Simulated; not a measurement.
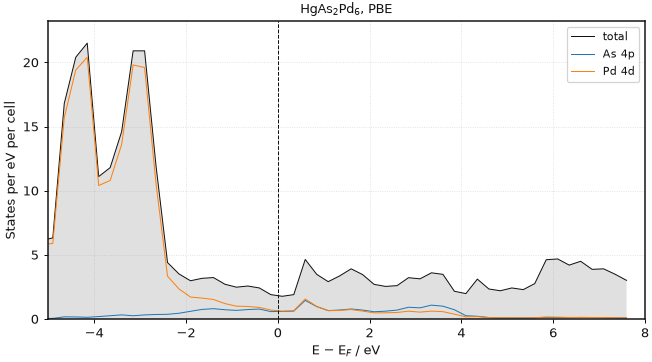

Density of states. Energies are counted from the Fermi level. The partial curves are projected on Löwdin-orthogonalised atomic shells; they sum to less than the total at higher energies, where shells without a projector contribute.

The input:

```
crystal:
  lattice:
    - [5.514748, 0.0, 0.0]
    - [-2.757374, 4.775916, 0.0]
    - [0.0, 0.0, 5.668359]
  atoms:
    - { symbol: Hg, position: [0.0, 0.0, 0.0] }
    - { symbol: As, position: [0.3333, 0.6667, 0.5] }
    - { symbol: As, position: [0.6667, 0.3333, 0.5] }
    - { symbol: Pd, position: [0.38, 0.0, 0.2955] }
    - { symbol: Pd, position: [0.0, 0.38, 0.2955] }
    - { symbol: Pd, position: [0.62, 0.62, 0.2955] }
    - { symbol: Pd, position: [0.0, 0.62, 0.7045] }
    - { symbol: Pd, position: [0.62, 0.0, 0.7045] }
    - { symbol: Pd, position: [0.38, 0.38, 0.7045] }
  symmetry: { tolerance: 0.0003 }
kpoints:
  mp_grid: { grid: [7, 7, 6], shift: [0, 0, 0] }
magnetization:
  spin_polarized: false
scf:
  occupations: { method: gaussian, width: 0.2461 }
  lower_state_search: "off"
  max_iter: 200
hamiltonian:
  pseudopotentials: { kind: paw }
  xc: pbe
basis:
  ecutwfc: 420
  fft_grid_basis: typed
output:
  forces: true
  stress: true
  eigenvalues: true
  bader: true
  populations: true
  elf: true
  write_potential: true
  volumetric_format: npy
  dos:
    e_range: [-12, 8]
    de: 0.05
    projected: { site_lists: { As: [As], Hg: [Hg], Pd: [Pd] } }
checkpoint:
  read: saved_state
```

**What is the density of states at the Fermi level?**

It is a metal. The density of states at the Fermi level is about 1.8 per eV and cell (mean within 0.25 eV), or 0.2 per atom.

**Which states dominate at the Fermi level?**

By projected weight, the states within 0.3 eV of the Fermi level are Pd 4d (50 %) and As 4p (45 %); the projections cover about 75 % of the total there.

The structure was built from a prototype or by substitution, so it need not be a known phase. The atoms aren't at rest in this cell (largest force 8.5 eV/Å), so the relaxed material can differ. The cell is at 64 GPa in this functional. Spin-orbit coupling is left out, which matters for Hg.

The run behind this (9 atoms in its input) took 2.8 min of wall time on one thread (processor not recorded). The program was a development build.
